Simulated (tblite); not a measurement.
## Si2H6O: frequency calculation

Si2H6O (disiloxane), SMILES [SiH3]O[SiH3], computed with GFN2-xTB harmonic vibrations, gas phase (tblite 0.8.0).

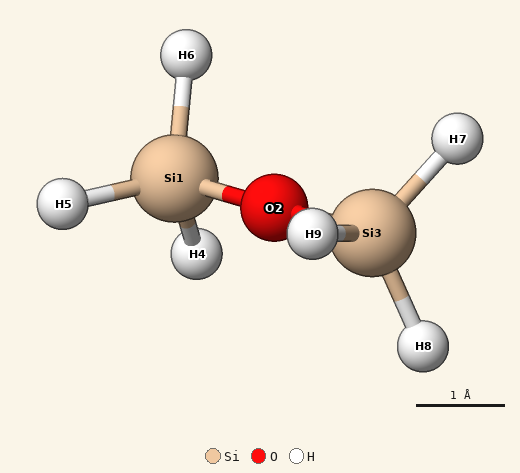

Figure 1. The structure as given in the input (ball-and-stick view, seen at a tilt; atoms are numbered from 1 in the order of the input). Bond lengths as drawn: H–Si 1.46 Å and O–Si 1.62 Å.

## Summary

| quantity | value |
| --- | --- |
| outcome | converged |
| total energy | −291.0870 eV |
| zero-point energy | 32.1710 kcal/mol |
| hardware | 1 CPU thread, shared host |
| peak memory | 0.19 GiB |

## Input file
```
{"job": {"kind": "ir", "xc": "GFN2-xTB", "basis": "xTB"}, "charge": 0, "multiplicity": 1}
Si     1.593766    -0.273795     0.105131
O      0.000896    -0.016050     0.014773
Si    -1.588408     0.274792    -0.023244
H      1.929314    -1.187331    -0.985142
H      2.239637     1.028047    -0.049453
H      1.855450    -0.864025     1.416317
H     -2.192471    -0.554360     1.017935
H     -2.045317    -0.096841    -1.360750
H     -1.765744     1.701550     0.241315
```

The first line tells a small driver script what to run in tblite; the rest is the geometry in Å.

Launch command:
```bash
OMP_NUM_THREADS=1 python <driver script> task.json out
```

## Log
```
mode    cm-1     km/mol
  1     -33.3      0.04
  2      14.2      3.41
  3      24.3      3.36
  4     546.7      0.05
  5     588.6      3.76
  6     591.0      2.37
  7     612.2    115.73
  8     613.2    120.56
  9     770.3      3.99
 10     771.2      2.04
 11     783.7    433.40
 12     784.5    432.75
 13     799.2    939.75
 14     839.9      0.27
 15    1135.2    611.56
 16    2252.9     27.99
 17    2254.6      2.76
 18    2263.3    782.49
 19    2264.2    785.07
 20    2277.6    146.44
 21    2283.9      2.55
ZPE 134.604  H(298)-E 155.052  G(298)-E 56.887 kJ/mol  S 329.25 J/(mol K)
```

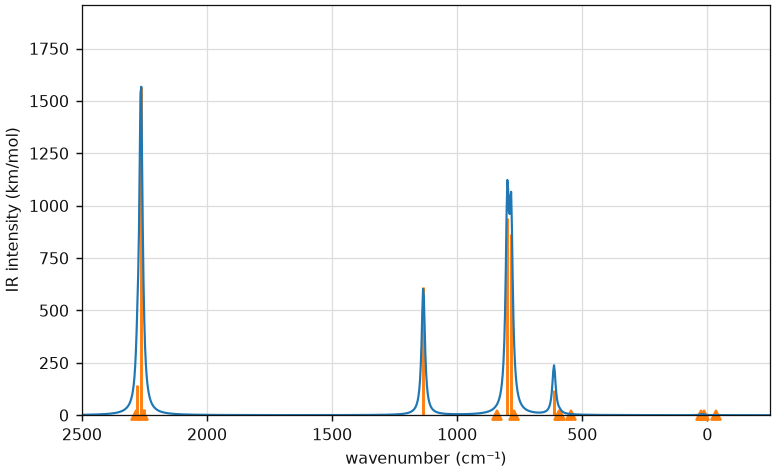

Figure 2. Harmonic infrared spectrum, unscaled: sticks (degenerate modes added up, dark ones marked on the axis) with a Lorentzian envelope of 16 cm⁻¹ full width, scaled to the tallest stick; imaginary modes are drawn at negative wavenumbers. 21 modes from 33i to 2284 cm⁻¹, 1 imaginary beyond 8i (33i cm⁻¹): not a clean minimum; so soft a mode can be a shallow saddle, an incomplete relaxation or noise of the force constants. The strongest line is at 2264 cm⁻¹ (1568 km/mol).

The GFN2-xTB harmonic vibrations run behind this (9 atoms in its input) took 0.13 s (wall time) on one thread of Arm Neoverse V2. The machine was shared with other jobs.
